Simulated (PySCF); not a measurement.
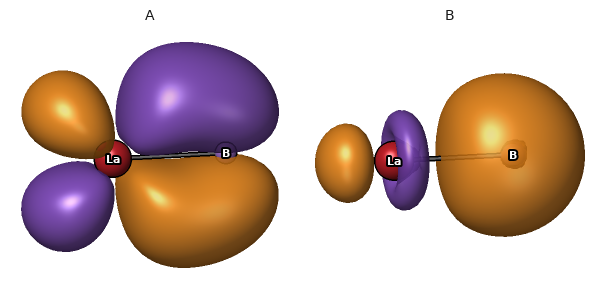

Figure. LaB (quintet). Two frontier β-spin orbitals, each drawn at the value that holds 80 % of its norm (orange and purple are the two phases), in no order; of a degenerate pair one member is drawn.

Core potentials replace the inner electrons of La.

The calculation used PySCF 2.14.0, PBE0/def2-TZVPP, non-relativistic Hamiltonian with scalar-relativistic core potentials where named, at a bond length of 2.370 Å.

Name the orbitals and rank them from lowest to highest energy.

Orbital B: σ, occupied in this spin, −7.96 eV; mainly on B (80 %).
Orbital A: π, empty in this spin, −1.77 eV; bonding, with no node between the atoms.
